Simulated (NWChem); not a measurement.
Run report: C$_{2}$H$_{4}$F$_{2}$ (charge +1), single-point calculation

System: C$_{2}$H$_{4}$F$_{2}$, charge +1, multiplicity 2.
Method: HF/def2-SVPD, UHF (NWChem 7.3.0).

The geometry is that of the parent species in another charge or spin state. The geometry comes from this level: PBE0-D4/def2-TZVP.

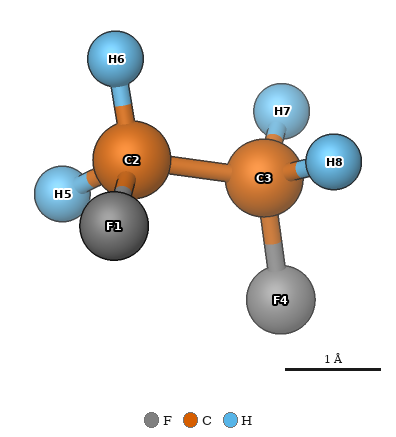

*The structure as given in the input (ball-and-stick view, seen at a tilt; atoms are numbered from 1 in the order of the input).*

Bond lengths as drawn: C–C 1.50 Å, C–F 1.38 Å and C–H 1.09 to 1.10 Å.

Input file
```python
from ase import Atoms
from ase.calculators.nwchem import NWChem

atoms = Atoms(['F', 'C', 'C', 'F', 'H', 'H', 'H', 'H'], positions=[
    [-1.312370, 0.775570, 0.874010],
    [-0.115750, 0.716060, 0.193200],
    [0.217900, -0.696080, -0.177380],
    [-0.618130, -1.153280, -1.172850],
    [-0.201180, 1.337840, -0.702830],
    [0.670250, 1.117960, 0.841860],
    [1.248900, -0.742470, -0.544780],
    [0.110390, -1.355610, 0.688780],
])

calc = NWChem(
    label='mol',
    theory='scf',
    memory='2200 mb',
    basis='def2-SVPD',
    basispar='spherical bse',
    charge=1,
    scf={'nopen': '1', 'uhf': None, 'thresh': '1e-08', 'maxiter': '80'},
    task='energy',
)
atoms.calc = calc

e = atoms.get_potential_energy()
print(f"E = {e:.6f} eV")
```

File mol.nwi
```
title "mol"

permanent_dir mol

scratch_dir mol

start mol

geometry units angstrom nocenter noautosym noautoz
  F  -1.3123700000000000e+00 7.7556999999999998e-01 8.7400999999999995e-01
  C  -1.1575000000000001e-01 7.1606000000000003e-01 1.9320000000000001e-01
  C  2.1790000000000001e-01 -6.9608000000000003e-01 -1.7738000000000001e-01
  F  -6.1812999999999996e-01 -1.1532800000000001e+00 -1.1728499999999999e+00
  H  -2.0118000000000000e-01 1.3378399999999999e+00 -7.0282999999999995e-01
  H  6.7025000000000001e-01 1.1179600000000001e+00 8.4186000000000005e-01
  H  1.2488999999999999e+00 -7.4246999999999996e-01 -5.4478000000000004e-01
  H  1.1039000000000000e-01 -1.3556100000000000e+00 6.8877999999999995e-01
end

charge 1

memory 2200 mb

basis spherical bse noprint
   * library def2-SVPD
end

scf
  nopen 1
  uhf
  thresh 1e-08
  maxiter 80
end

task scf energy
```

Run on 1 thread of Intel Xeon (Granite Rapids), 12 GiB of memory available, shared host.

Launched with:
```bash
export ASE_NWCHEM_COMMAND="nwchem PREFIX.nwi > PREFIX.nwo"
python run.py
```

Output
```
E = -7517.444369 eV
```

Summary

```tsv
quantity	value
outcome	converged
total energy	−276.260987 hartree
basis functions	118
⟨S²⟩	0.764
wall time	87 s
peak memory	0.11 GiB
```
